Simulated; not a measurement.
# F2H2MoO3: what the fields show

Input file:

```
crystal:
  periodic: [false, false, false]
  atoms:
    - {symbol: O, position_ang: [-1.425687, -0.464781, 1.225327]}
    - {symbol: Mo, position_ang: [-0.363587, 0.268395, 0.198350]}
    - {symbol: O, position_ang: [1.380572, 0.060497, 0.847701]}
    - {symbol: O, position_ang: [-0.095763, -1.144206, -0.998143]}
    - {symbol: F, position_ang: [-1.219451, 1.117535, -1.223633]}
    - {symbol: F, position_ang: [-0.228568, 1.988265, 0.850896]}
    - {symbol: H, position_ang: [1.762344, -0.819521, 0.922051]}
    - {symbol: H, position_ang: [0.282442, -1.063185, -1.878452]}
basis:
  gaussian: {orbitals: def2-TZVPP}
hamiltonian: {xc: pbe0, dispersion: d4}
output: {orbitals: {seedname: orbitals}}
```

Run with:

```sh
dft run in.yaml --threads 4 --pin off --events-out ev --progress --plain --max-ram 10444MiB
```

Geometry: PBE0-D4/def2-TZVP; core potentials replace the inner electrons of Mo.

The calculation used RKS PBE0-D4/def2-TZVPP.

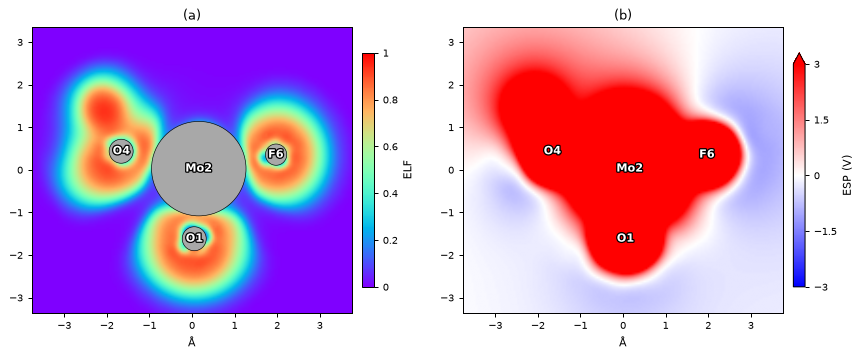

Figure 1. (a) electron localisation function; (b) electrostatic potential on the plane of atoms O1, Mo2 and F6. Grey discs cover the atomic cores in the ELF map.

Question: Describe what can be read from this map.

Answer: Atoms in the plane: O, Mo and F.
Mo–O (1.65 Å): the ELF peaks at about 0.75 in the valence shell of O, 0.5 Å from its nucleus, and drops to about 0.45 between the two atoms.
Mo–F (1.84 Å): the ELF peaks at about 0.80 in the valence shell of F, 0.5 Å from its nucleus, and drops to about 0.30 between the two atoms.
Mo–O (1.87 Å): the ELF peaks at about 0.85 in the valence shell of O, 0.5 Å from its nucleus, and drops to about 0.30 between the two atoms.
In this plane, outside the dense part of the molecule, the potential is most negative (−1.1 V) near F6.

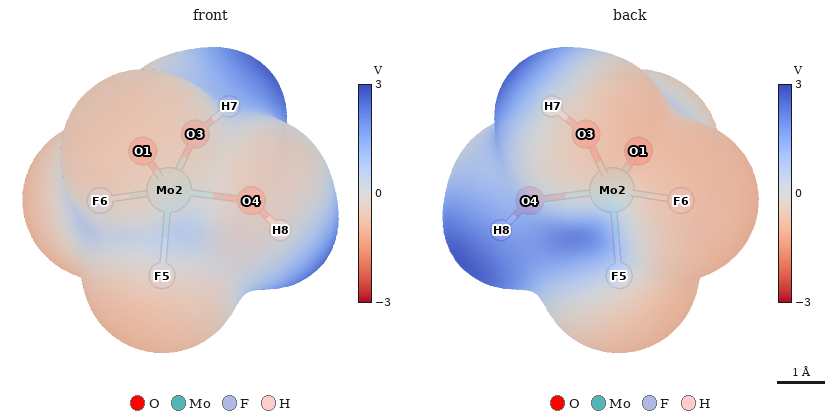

Figure 2. The electrostatic potential painted on the density surface at 0.001 e/bohr³, seen from the front and from behind; the colour scale runs from red (negative) to blue (positive).

Question: Where is the surface potential most negative and most positive?

Answer: The most negative region (about −0.9 V, or −21 kcal/mol for a unit charge) lies over F5 and F6, the most positive (about +2.7 V, or +62 kcal/mol for a unit charge) over H8.

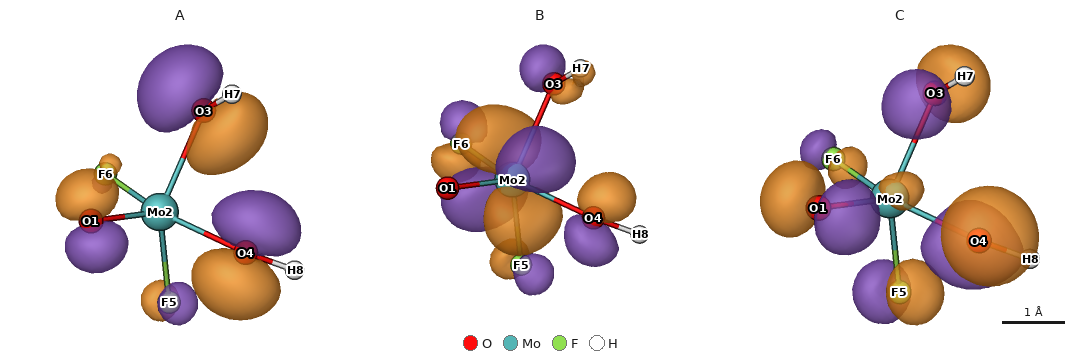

Figure 3. Three frontier orbitals at ±0.15 Å⁻³ᐟ² (orange and purple are the two phases), in no order.

Question: Which picture is the HOMO−1, the HOMO and the LUMO?

Answer: C is the HOMO−1 (−10.36 eV). By Hirshfeld shares it lies mainly on O4 (about 40 %), O1 (about 15 %), O3 (about 15 %), F5 (about 10 %) and Mo2 (about 10 %); largely a combination of lone pairs on O4, O1, O3 and F5. A is the HOMO (−9.80 eV). By Hirshfeld shares it lies mainly on O3 (about 40 %), O4 (about 35 %) and O1 (about 10 %); largely a combination of lone pairs on O3, O4 and O1. B is the LUMO (−4.01 eV). By Hirshfeld shares it lies mainly on Mo2 (about 65 %), O4 (about 10 %) and F6 (about 10 %).

Question: What is the HOMO–LUMO gap?

Answer: 5.79 eV between the orbital energies.

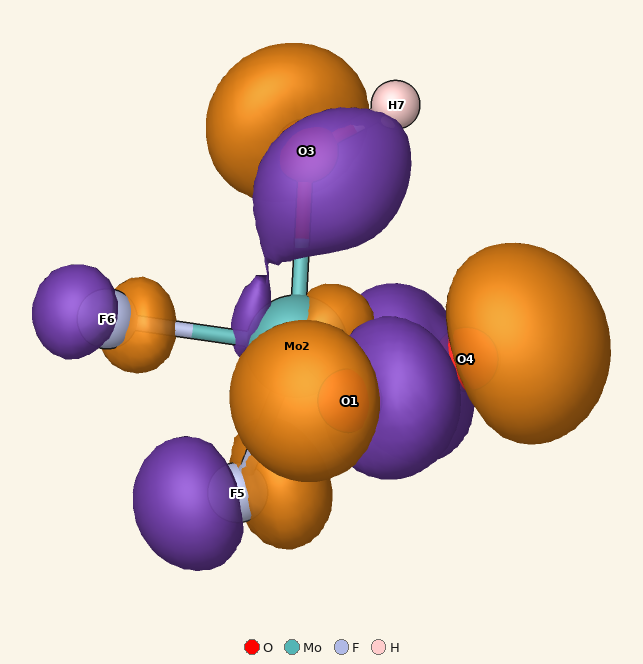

Figure 4. The HOMO−1 at ±0.1 Å⁻³ᐟ² (orange and purple are the two phases), seen at a tilt.

Question: Describe this orbital and give its energy.

Answer: Its weight (Hirshfeld) is mainly on O4 (about 40 %), O1 (about 15 %), O3 (about 15 %), F5 (about 10 %) and Mo2 (about 10 %); largely a combination of lone pairs on O4, O1, O3 and F5. Its energy is −10.36 eV.

Timing: the PBE0-D4/def2-TZVPP single point behind this (8 atoms in its input) took 3.3 s of wall time on 4 threads of Intel Xeon Platinum 8259CL. The host was shared, and the program was a development build.
